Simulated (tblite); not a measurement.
Geometry relaxation of CH4SSi

The run: geometry relaxation of CH4SSi. Method and program: GFN2-xTB geometry optimisation, gas phase (tblite 0.8.0).

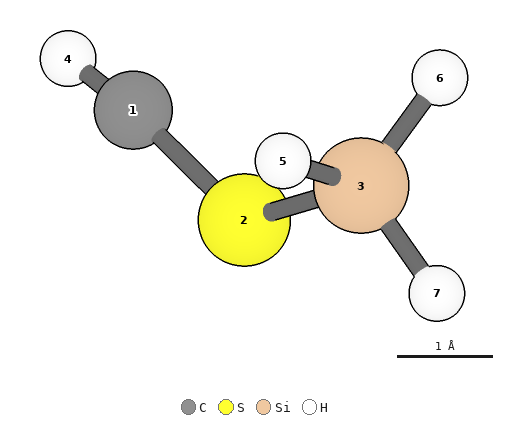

Fig. 1: The input geometry (ball-and-stick view, seen at a tilt; atoms are numbered from 1 in the order of the input).

**Input file**
```
{"job": {"kind": "relax", "xc": "GFN2-xTB", "basis": "xTB"}, "charge": 0, "multiplicity": 1}
C      0.820060     0.623608    -0.176042
S      0.726653    -1.146448    -0.375444
Si     2.123906    -2.344126    -1.490070
H      0.695371     1.630475     0.015867
H      3.410337    -2.195152    -0.938574
H      2.153018    -1.908067    -2.844804
H      1.731875    -3.695861    -1.426557
```

The first line tells a small driver script what to run in tblite; the rest is the geometry in Å.

Machine: 1 CPU thread, shared host.

Run as:
```bash
OMP_NUM_THREADS=1 python <driver script> task.json out
```

**What the program printed**
```
step      E/eV     max force
  0    -244.34229    5.346
  1    -244.90937    2.952
  2    -245.11988    4.318
  3    -245.32086    1.996
  4    -245.59506    3.728
  5    -245.83938    3.414
  6    -245.96927    1.914
  7    -246.16296    1.427
  8    -246.23335    1.816
  9    -246.30249    1.837
 10    -246.41162    1.147
 11    -246.45233    0.548
 12    -246.47083    0.370
 13    -246.48197    0.358
 14    -246.49062    0.310
 15    -246.50161    0.335
 16    -246.51015    0.310
 17    -246.51326    0.157
 18    -246.51429    0.103
 19    -246.51494    0.137
 20    -246.51597    0.165
 21    -246.51766    0.152
 22    -246.51962    0.141
 23    -246.52104    0.105
 24    -246.52172    0.090
 25    -246.52219    0.100
 26    -246.52295    0.111
 27    -246.52426    0.156
 28    -246.52606    0.152
 29    -246.52734    0.096
 30    -246.52791    0.061
 31    -246.52819    0.053
 32    -246.52842    0.055
 33    -246.52893    0.065
 34    -246.52954    0.076
 35    -246.52998    0.046
 36    -246.53008    0.014
 37    -246.53009    0.002
```

**Trajectory as extended XYZ (Å, eV, eV/Å), 30 of the 38 frames kept, from step=0 to step=37**
```
7
Properties=species:S:1:pos:R:3:forces:R:3 step=0 energy=-244.34229
C     0.8201    0.6236   -0.1760    0.9650  -5.0720  -1.3860
S     0.7267   -1.1464   -0.3754   -1.2920   4.3640   1.4870
Si    2.1239   -2.3441   -1.4901    0.4230   0.8220  -0.5350
H     0.6954    1.6305    0.0159   -0.4400   0.3500   0.3380
H     3.4103   -2.1952   -0.9386    1.0690   0.1490   0.5530
H     2.1530   -1.9081   -2.8448   -0.0810   0.2690  -0.7420
H     1.7319   -3.6959   -1.4266   -0.6430  -0.8820   0.2840
7
Properties=species:S:1:pos:R:3:forces:R:3 step=1 energy=-244.90937
C     0.8338    0.5511   -0.1958    0.7070  -0.5860  -0.6900
S     0.7082   -1.0841   -0.3542   -1.2880   2.3670   1.2060
Si    2.1299   -2.3324   -1.4977    0.4280   0.2720  -0.2750
H     0.6891    1.6355    0.0207   -0.0760  -2.1980  -0.1600
H     3.4256   -2.1930   -0.9307    0.7110   0.1010   0.3790
H     2.1519   -1.9042   -2.8554   -0.0630   0.2440  -0.6930
H     1.7227   -3.7085   -1.4225   -0.4200  -0.2000   0.2330
7
Properties=species:S:1:pos:R:3:forces:R:3 step=3 energy=-245.32086
C     0.8734    0.5340   -0.2294    1.3910   1.1660  -0.8310
S     0.6477   -1.0117   -0.3033   -1.1010  -0.8190   0.6050
Si    2.1477   -2.3184   -1.5101    0.1470  -0.0280   0.0630
H     0.6824    1.5610    0.0181   -0.4310  -0.9630   0.2060
H     3.4570   -2.1884   -0.9141    0.1840   0.0730   0.1250
H     2.1491   -1.8938   -2.8846   -0.0450   0.1500  -0.3070
H     1.7040   -3.7183   -1.4123   -0.1440   0.4210   0.1390
7
Properties=species:S:1:pos:R:3:forces:R:3 step=4 energy=-245.59506
C     0.9496    0.5613   -0.2816    2.1860  -2.4270  -1.7960
S     0.5658   -0.9948   -0.2466   -0.1950   0.1490   0.1280
Si    2.1653   -2.3078   -1.5177   -0.2490   0.0070   0.2590
H     0.6628    1.4827    0.0240   -1.4870   1.4780   1.1920
H     3.4867   -2.1825   -0.8976   -0.2230   0.0940  -0.0450
H     2.1457   -1.8812   -2.9159   -0.0480   0.0640   0.1910
H     1.6852   -3.7133   -1.4002    0.0160   0.6360   0.0700
7
Properties=species:S:1:pos:R:3:forces:R:3 step=5 energy=-245.83938
C     1.0719    0.5737   -0.3677    1.1350  -2.9960  -1.1800
S     0.4683   -0.9845   -0.1808    1.4070   1.2100  -0.7870
Si    2.1818   -2.2960   -1.5226   -0.6440   0.0670   0.4070
H     0.6171    1.4087    0.0489   -1.3930   0.8940   1.0590
H     3.5172   -2.1743   -0.8794   -0.5990   0.1280  -0.1950
H     2.1411   -1.8658   -2.9487   -0.0450  -0.0100   0.6850
H     1.6639   -3.6973   -1.3853    0.1380   0.7070   0.0100
7
Properties=species:S:1:pos:R:3:forces:R:3 step=6 energy=-245.96927
C     1.0969    0.5625   -0.3870    0.5240  -1.7410  -0.5990
S     0.4758   -0.9829   -0.1859    1.3950   0.9180  -0.8170
Si    2.1753   -2.2951   -1.5174   -0.5900   0.2430   0.3760
H     0.5972    1.4014    0.0620   -0.7560  -0.0780   0.5010
H     3.5121   -2.1718   -0.8804   -0.5810   0.1320  -0.1720
H     2.1401   -1.8644   -2.9433   -0.0560  -0.0030   0.6770
H     1.6639   -3.6851   -1.3837    0.0650   0.5290   0.0340
7
Properties=species:S:1:pos:R:3:forces:R:3 step=8 energy=-246.23335
C     1.1741    0.5224   -0.4465   -0.4730   1.3030   0.4960
S     0.5554   -0.9791   -0.2401    0.6430  -0.6000  -0.5210
Si    2.1324   -2.2714   -1.4858   -0.2660   0.6160   0.2490
H     0.5325    1.3494    0.1002    0.7300  -1.5090  -0.6980
H     3.4689   -2.1590   -0.8910   -0.2830   0.1730   0.0280
H     2.1342   -1.8607   -2.8956   -0.1140   0.1300   0.3040
H     1.6637   -3.6372   -1.3769   -0.2370  -0.1130   0.1410
7
Properties=species:S:1:pos:R:3:forces:R:3 step=9 energy=-246.30249
C     1.1907    0.5200   -0.4580   -0.5020   1.4280   0.5330
S     0.5851   -0.9869   -0.2616    0.3850  -0.6510  -0.3540
Si    2.1171   -2.2531   -1.4734   -0.2000   0.3140   0.1910
H     0.5257    1.3243    0.1013    0.8180  -1.4640  -0.7510
H     3.4526   -2.1530   -0.8934   -0.1480   0.1910   0.1040
H     2.1306   -1.8578   -2.8776   -0.1280   0.1900   0.1280
H     1.6594   -3.6291   -1.3729   -0.2260  -0.0090   0.1490
7
Properties=species:S:1:pos:R:3:forces:R:3 step=10 energy=-246.41162
C     1.2226    0.5282   -0.4778   -0.3170   0.7080   0.3060
S     0.6538   -1.0144   -0.3126   -0.4340   0.1230   0.3070
Si    2.0788   -2.2056   -1.4416    0.3740  -0.8150  -0.2980
H     0.5296    1.2468    0.0874    0.5540  -0.8770  -0.4900
H     3.4150   -2.1336   -0.8941    0.1180   0.2070   0.2370
H     2.1187   -1.8447   -2.8374   -0.1400   0.2850  -0.2200
H     1.6426   -3.6123   -1.3595   -0.1540   0.3690   0.1580
7
Properties=species:S:1:pos:R:3:forces:R:3 step=11 energy=-246.45233
C     1.2156    0.5364   -0.4721   -0.0520   0.0200   0.0330
S     0.6330   -1.0077   -0.2977    0.0390   0.1040  -0.0140
Si    2.0899   -2.2141   -1.4497    0.0810  -0.5360  -0.0860
H     0.5430    1.2379    0.0772    0.1540  -0.3980  -0.1550
H     3.4243   -2.1319   -0.8883    0.0280   0.1970   0.1870
H     2.1173   -1.8405   -2.8480   -0.1320   0.2470  -0.0980
H     1.6382   -3.6156   -1.3570   -0.1170   0.3660   0.1330
7
Properties=species:S:1:pos:R:3:forces:R:3 step=13 energy=-246.48197
C     1.2381    0.5353   -0.4883    0.0130  -0.3530  -0.0590
S     0.6388   -1.0026   -0.3014    0.1750  -0.0780  -0.1280
Si    2.0904   -2.2241   -1.4498    0.1780  -0.0180  -0.1390
H     0.5472    1.1834    0.0674   -0.0330   0.1800   0.0480
H     3.4206   -2.1136   -0.8744   -0.0310   0.1490   0.1280
H     2.1054   -1.8203   -2.8466   -0.1060   0.1650   0.0230
H     1.6208   -3.5937   -1.3424   -0.1950  -0.0460   0.1260
7
Properties=species:S:1:pos:R:3:forces:R:3 step=14 energy=-246.49062
C     1.2441    0.5293   -0.4935    0.0750  -0.2430  -0.0840
S     0.6492   -1.0050   -0.3089    0.0670  -0.2220  -0.0750
Si    2.0940   -2.2296   -1.4528    0.1950   0.1440  -0.1380
H     0.5486    1.1674    0.0645   -0.0480   0.2580   0.0680
H     3.4165   -2.1032   -0.8670    0.0060   0.1200   0.1140
H     2.0984   -1.8091   -2.8437   -0.0820   0.1360  -0.0010
H     1.6105   -3.5854   -1.3343   -0.2130  -0.1920   0.1170
7
Properties=species:S:1:pos:R:3:forces:R:3 step=15 energy=-246.50161
C     1.2518    0.5190   -0.5005    0.0520  -0.0500  -0.0400
S     0.6621   -1.0129   -0.3189   -0.0440  -0.3320  -0.0150
Si    2.1037   -2.2361   -1.4603    0.1220   0.2090  -0.0800
H     0.5500    1.1525    0.0618    0.0240   0.2290   0.0150
H     3.4125   -2.0876   -0.8547    0.0590   0.0800   0.0870
H     2.0879   -1.7919   -2.8414   -0.0420   0.0970  -0.0480
H     1.5933   -3.5786   -1.3216   -0.1690  -0.2330   0.0810
7
Properties=species:S:1:pos:R:3:forces:R:3 step=17 energy=-246.51326
C     1.2536    0.5044   -0.5040    0.0030  -0.0210  -0.0040
S     0.6716   -1.0343   -0.3282   -0.0780  -0.1320   0.0350
Si    2.1220   -2.2434   -1.4745   -0.0690   0.0760   0.0540
H     0.5567    1.1532    0.0576    0.0780   0.0390  -0.0480
H     3.4137   -2.0674   -0.8365    0.0430   0.0210   0.0080
H     2.0748   -1.7681   -2.8450    0.0140   0.0290  -0.0390
H     1.5689   -3.5799   -1.3052    0.0090  -0.0120  -0.0070
7
Properties=species:S:1:pos:R:3:forces:R:3 step=18 energy=-246.51429
C     1.2511    0.5033   -0.5024    0.0120  -0.1000  -0.0220
S     0.6690   -1.0384   -0.3269   -0.0570  -0.0200   0.0360
Si    2.1220   -2.2422   -1.4745   -0.0600   0.0310   0.0460
H     0.5592    1.1585    0.0566    0.0510   0.0080  -0.0340
H     3.4157   -2.0672   -0.8360    0.0080   0.0190  -0.0070
H     2.0752   -1.7676   -2.8469    0.0130   0.0210  -0.0060
H     1.5690   -3.5821   -1.3055    0.0320   0.0400  -0.0140
7
Properties=species:S:1:pos:R:3:forces:R:3 step=19 energy=-246.51494
C     1.2508    0.5018   -0.5024   -0.0120  -0.1360  -0.0100
S     0.6656   -1.0405   -0.3248   -0.0290   0.0420   0.0260
Si    2.1206   -2.2404   -1.4734   -0.0350   0.0120   0.0270
H     0.5609    1.1608    0.0557    0.0550  -0.0120  -0.0400
H     3.4171   -2.0672   -0.8363   -0.0250   0.0210  -0.0170
H     2.0761   -1.7675   -2.8482    0.0090   0.0160   0.0280
H     1.5701   -3.5826   -1.3063    0.0360   0.0570  -0.0150
7
Properties=species:S:1:pos:R:3:forces:R:3 step=20 energy=-246.51597
C     1.2506    0.4972   -0.5029   -0.0140  -0.1640  -0.0130
S     0.6604   -1.0440   -0.3218   -0.0100   0.0920   0.0210
Si    2.1181   -2.2372   -1.4713    0.0100  -0.0080  -0.0060
H     0.5653    1.1619    0.0530    0.0410  -0.0160  -0.0300
H     3.4184   -2.0658   -0.8364   -0.0680   0.0230  -0.0290
H     2.0770   -1.7659   -2.8492    0.0030   0.0090   0.0740
H     1.5715   -3.5819   -1.3070    0.0380   0.0640  -0.0150
7
Properties=species:S:1:pos:R:3:forces:R:3 step=22 energy=-246.51962
C     1.2545    0.4699   -0.5097    0.0000  -0.0840  -0.0110
S     0.6429   -1.0586   -0.3117    0.0060   0.0910   0.0090
Si    2.1117   -2.2259   -1.4657    0.0860  -0.0410  -0.0650
H     0.5858    1.1559    0.0385    0.0150  -0.0040  -0.0110
H     3.4167   -2.0526   -0.8345   -0.1290   0.0290  -0.0380
H     2.0766   -1.7523   -2.8464   -0.0140   0.0020   0.1410
H     1.5730   -3.5720   -1.3062    0.0360   0.0060  -0.0240
7
Properties=species:S:1:pos:R:3:forces:R:3 step=23 energy=-246.52104
C     1.2575    0.4557   -0.5139    0.0210   0.0010  -0.0130
S     0.6367   -1.0650   -0.3083   -0.0060   0.0300   0.0080
Si    2.1107   -2.2222   -1.4647    0.0530  -0.0420  -0.0440
H     0.5959    1.1504    0.0311    0.0080   0.0110  -0.0040
H     3.4124   -2.0440   -0.8332   -0.0920   0.0330  -0.0180
H     2.0751   -1.7441   -2.8415   -0.0180   0.0140   0.1030
H     1.5729   -3.5662   -1.3051    0.0330  -0.0470  -0.0310
7
Properties=species:S:1:pos:R:3:forces:R:3 step=24 energy=-246.52172
C     1.2594    0.4494   -0.5161    0.0320   0.0430  -0.0150
S     0.6348   -1.0677   -0.3073   -0.0120  -0.0090   0.0060
Si    2.1112   -2.2217   -1.4651    0.0000  -0.0400  -0.0060
H     0.6005    1.1475    0.0276    0.0070   0.0180  -0.0020
H     3.4085   -2.0392   -0.8327   -0.0390   0.0360   0.0060
H     2.0737   -1.7397   -2.8372   -0.0190   0.0290   0.0450
H     1.5732   -3.5642   -1.3049    0.0310  -0.0770  -0.0340
7
Properties=species:S:1:pos:R:3:forces:R:3 step=26 energy=-246.52295
C     1.2628    0.4441   -0.5190    0.0240   0.0370  -0.0110
S     0.6326   -1.0706   -0.3062    0.0000  -0.0090  -0.0020
Si    2.1110   -2.2248   -1.4655   -0.0890  -0.0260   0.0610
H     0.6069    1.1467    0.0231    0.0100   0.0100  -0.0060
H     3.4007   -2.0307   -0.8317    0.0480   0.0340   0.0470
H     2.0707   -1.7324   -2.8285   -0.0210   0.0490  -0.0550
H     1.5765   -3.5679   -1.3077    0.0280  -0.0940  -0.0350
7
Properties=species:S:1:pos:R:3:forces:R:3 step=27 energy=-246.52426
C     1.2667    0.4382   -0.5224    0.0090   0.0010  -0.0060
S     0.6286   -1.0737   -0.3039    0.0160   0.0200  -0.0090
Si    2.1080   -2.2285   -1.4640   -0.1260  -0.0060   0.0920
H     0.6155    1.1472    0.0173    0.0110  -0.0030  -0.0080
H     3.3930   -2.0203   -0.8298    0.0900   0.0240   0.0700
H     2.0671   -1.7229   -2.8198   -0.0270   0.0520  -0.1070
H     1.5823   -3.5756   -1.3129    0.0260  -0.0890  -0.0320
7
Properties=species:S:1:pos:R:3:forces:R:3 step=28 energy=-246.52606
C     1.2732    0.4276   -0.5282   -0.0120  -0.0460   0.0020
S     0.6204   -1.0787   -0.2991    0.0340   0.0600  -0.0160
Si    2.1010   -2.2330   -1.4599   -0.1190   0.0210   0.0920
H     0.6304    1.1479    0.0072    0.0110  -0.0180  -0.0100
H     3.3822   -2.0033   -0.8260    0.0970   0.0040   0.0820
H     2.0613   -1.7070   -2.8076   -0.0380   0.0370  -0.1230
H     1.5927   -3.5891   -1.3221    0.0270  -0.0580  -0.0270
7
Properties=species:S:1:pos:R:3:forces:R:3 step=29 energy=-246.52734
C     1.2786    0.4173   -0.5332   -0.0180  -0.0620   0.0030
S     0.6124   -1.0820   -0.2941    0.0340   0.0680  -0.0140
Si    2.0931   -2.2351   -1.4547   -0.0570   0.0350   0.0500
H     0.6440    1.1476   -0.0020    0.0070  -0.0190  -0.0070
H     3.3746   -1.9891   -0.8220    0.0530  -0.0170   0.0720
H     2.0561   -1.6933   -2.7990   -0.0480   0.0070  -0.0830
H     1.6025   -3.6010   -1.3306    0.0290  -0.0120  -0.0210
7
Properties=species:S:1:pos:R:3:forces:R:3 step=31 energy=-246.52819
C     1.2807    0.4115   -0.5355    0.0050  -0.0010  -0.0030
S     0.6080   -1.0815   -0.2910    0.0010  -0.0030  -0.0020
Si    2.0880   -2.2323   -1.4507    0.0330   0.0210  -0.0200
H     0.6498    1.1456   -0.0062    0.0040   0.0040  -0.0020
H     3.3741   -1.9855   -0.8181   -0.0230  -0.0250   0.0400
H     2.0527   -1.6890   -2.7992   -0.0490  -0.0190   0.0030
H     1.6080   -3.6044   -1.3349    0.0290   0.0240  -0.0160
7
Properties=species:S:1:pos:R:3:forces:R:3 step=32 energy=-246.52842
C     1.2812    0.4099   -0.5361    0.0110   0.0250  -0.0040
S     0.6073   -1.0813   -0.2905   -0.0090  -0.0280   0.0010
Si    2.0878   -2.2307   -1.4503    0.0450   0.0110  -0.0310
H     0.6509    1.1447   -0.0070    0.0060   0.0100  -0.0030
H     3.3741   -1.9858   -0.8158   -0.0380  -0.0230   0.0290
H     2.0506   -1.6887   -2.8002   -0.0450  -0.0220   0.0220
H     1.6093   -3.6037   -1.3357    0.0290   0.0270  -0.0150
7
Properties=species:S:1:pos:R:3:forces:R:3 step=33 energy=-246.52893
C     1.2830    0.4059   -0.5380    0.0180   0.0600  -0.0040
S     0.6054   -1.0820   -0.2894   -0.0210  -0.0610   0.0060
Si    2.0875   -2.2278   -1.4496    0.0510  -0.0080  -0.0400
H     0.6550    1.1432   -0.0100    0.0080   0.0170  -0.0030
H     3.3722   -1.9849   -0.8092   -0.0510  -0.0160   0.0110
H     2.0438   -1.6867   -2.8005   -0.0320  -0.0220   0.0430
H     1.6143   -3.6034   -1.3389    0.0270   0.0310  -0.0130
7
Properties=species:S:1:pos:R:3:forces:R:3 step=34 energy=-246.52954
C     1.2862    0.4000   -0.5410    0.0190   0.0720  -0.0020
S     0.6023   -1.0838   -0.2876   -0.0250  -0.0710   0.0070
Si    2.0871   -2.2251   -1.4488    0.0390  -0.0220  -0.0350
H     0.6624    1.1424   -0.0150    0.0080   0.0170  -0.0040
H     3.3670   -1.9821   -0.7995   -0.0460  -0.0080  -0.0050
H     2.0330   -1.6825   -2.7986   -0.0150  -0.0160   0.0470
H     1.6232   -3.6045   -1.3451    0.0200   0.0290  -0.0090
7
Properties=species:S:1:pos:R:3:forces:R:3 step=36 energy=-246.53008
C     1.2903    0.3943   -0.5444    0.0030   0.0130   0.0000
S     0.5984   -1.0873   -0.2856   -0.0040  -0.0130   0.0010
Si    2.0862   -2.2250   -1.4482    0.0000  -0.0080  -0.0020
H     0.6725    1.1439   -0.0218    0.0010   0.0030   0.0000
H     3.3577   -1.9768   -0.7890   -0.0040   0.0010  -0.0030
H     2.0201   -1.6764   -2.7925    0.0020   0.0000   0.0050
H     1.6359   -3.6082   -1.3543    0.0020   0.0050   0.0000
7
Properties=species:S:1:pos:R:3:forces:R:3 step=37 energy=-246.53009
C     1.2902    0.3949   -0.5442    0.0010   0.0020   0.0000
S     0.5985   -1.0873   -0.2857    0.0000  -0.0020   0.0000
Si    2.0862   -2.2256   -1.4483   -0.0020  -0.0010   0.0000
H     0.6722    1.1443   -0.0215    0.0000   0.0010   0.0000
H     3.3576   -1.9768   -0.7896    0.0000   0.0000   0.0000
H     2.0206   -1.6765   -2.7922    0.0010   0.0010  -0.0010
H     1.6359   -3.6085   -1.3542    0.0000   0.0000   0.0000
```

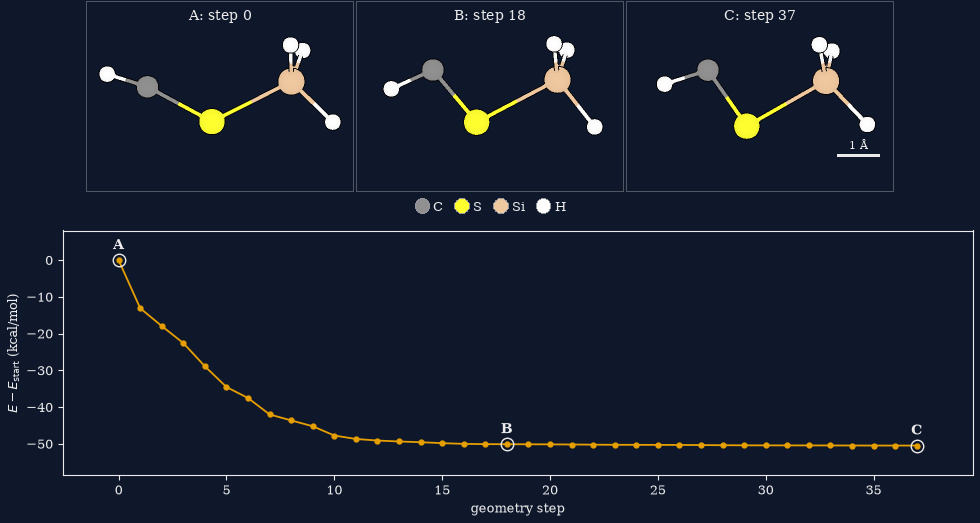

Fig. 2: Frames of the relaxation (ball-and-stick view, seen on its broad side) above the curves, on which the letters mark them (steps are counted from 0).

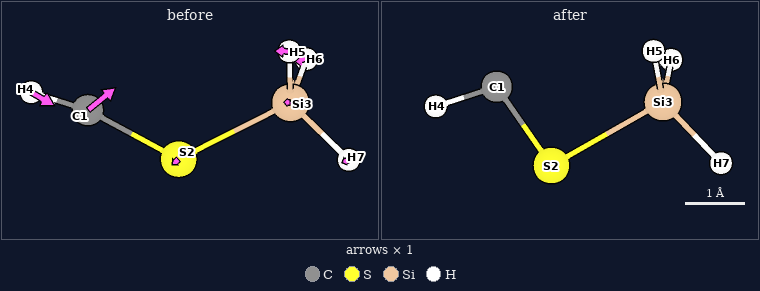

Fig. 3: Before (left) and after (right) the relaxation, at one scale (ball-and-stick view, seen on its broad side). The pink arrows give the displacements, at true length. Over 37 geometry steps the energy falls by 50.5 kcal/mol. Largest force component: 5.1 eV/Å at the start, 0.002 eV/Å at the end. The largest move after the best rigid fit is that of C1, 0.64 Å. Largest moves by element: C 0.64 Å, H 0.49 Å, S 0.17 Å, Si 0.13 Å. Among the contacts that change: C1–S2 1.784 → 1.656 Å, C1–H4 1.033 → 1.103 Å, S2–Si3 2.152 → 2.205 Å, Si3–H7 1.409 → 1.457 Å. Among the angles that change: S2–C1–H4 169.1° → 107.5°, C1–S2–Si3 125.2° → 95.6°, S2–Si3–H7 109.3° → 104.3°. (Atoms are counted from 1 in the order of the input.)

**Key numbers**

- outcome: converged
- total energy: −246.5301 eV
- wall time: 0.52 s
- peak memory: 0.18 GiB

Hardware used: one thread of Arm Neoverse V1. The machine was shared with other jobs.
